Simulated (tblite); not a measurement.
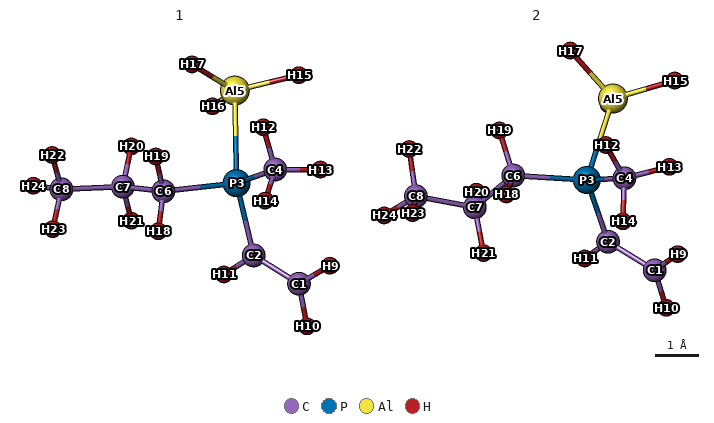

Two geometries of C6H16AlP, drawn at one scale. One is the start of a relaxation, the other its converged end. Style: ball-and-stick. Shown face on.

Theory: tblite, GFN2-xTB geometry optimisation, gas phase. 

Question: Which geometry has the lower energy?

Answer: Structure 1 is the relaxed one. The atom that moves furthest after the best rigid fit is H21 (1.21 Å). By element the largest moves are H 1.21 Å, Al 0.56 Å, C 0.52 Å, P 0.21 Å. Some distances before and after: P3–Al5 2.303 → 2.481 Å, P3–C6 1.781 → 1.843 Å, C6–H18 1.134 → 1.094 Å, Al5–H17 1.615 → 1.581 Å. Among the angles between lasting bonds that change: C2–P3–Al5 112.2° → 136.8°, C2–P3–C6 115.3° → 100.9°, P3–Al5–H17 105.1° → 92.7°. Groups turn about P3–C6 by about 50°. Over 187 geometry steps the energy falls by 25.1 kcal/mol. The run took 1.9 s on 1 thread of Arm Neoverse V1, on a shared host.
